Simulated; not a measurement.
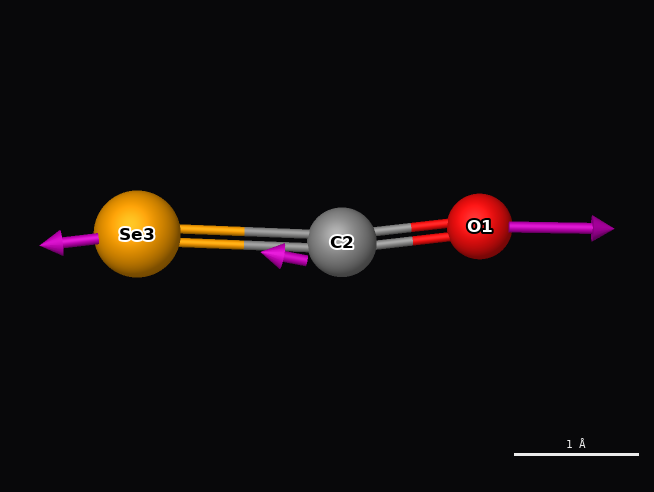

Arrows show the forces on the atoms, 0.2 Å of arrow for 1 eV/Å; forces under a tenth of the largest aren't drawn. Level of theory: RHF-CCSD(T) (frozen core)/def2-TZVPP.

On which atom is the force largest, and how large is it?

On O1: 4.30 eV/Å.

Along which bond is the force strongest?

O1–C2, now 1.124 Å: the forces push its atoms apart, so a first step downhill lengthens it.

List the force components in the frame of the picture (x right, y up, z towards the viewer), in eV/Å.

```
atom     Fx     Fy     Fz
  O1   4.27  −0.07  −0.45
  C2  −1.88   0.36   0.25
 Se3  −2.39  −0.28   0.20
```

Timing: the CCSD(T)/def2-TZVPP run behind this (3 atoms in its input) took 22 s of wall time on 4 threads (processor not recorded). The program was a development build.
